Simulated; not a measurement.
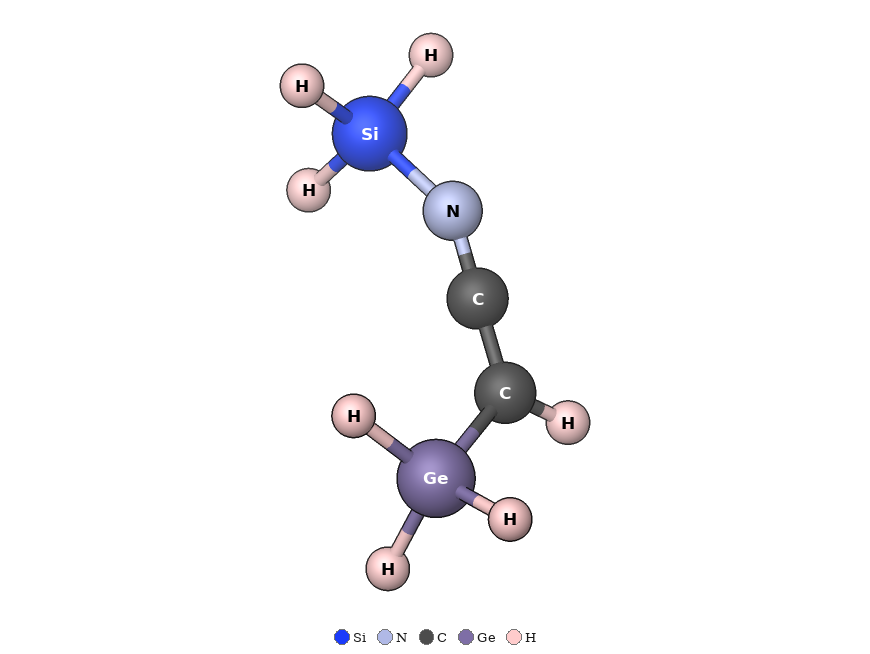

A ball-and-stick model of a molecule. Every bond is drawn as one stick, whatever its order.

The computed structure is the end point of a PBE-D4/def2-SVP optimisation. No frequency run is at hand to confirm it as a minimum.

**Which formula does it have?**

C2H7GeNSi, 12 atoms: 2 carbon, 7 hydrogen, 1 germanium, 1 nitrogen and 1 silicon.

**Give the symmetry (Schoenflies symbol).**

C1.

**How many bonds of each kind are drawn?**

3 Si–H, 3 Ge–H, 1 N–Si, 1 C–N, 1 C–C, 1 C–Ge, 1 C–H.

Cost: the calculation behind this (12 atoms in its input) took 50 s of wall time on 4 threads of Arm Neoverse V1. The host was shared with other jobs. The program was a development build.
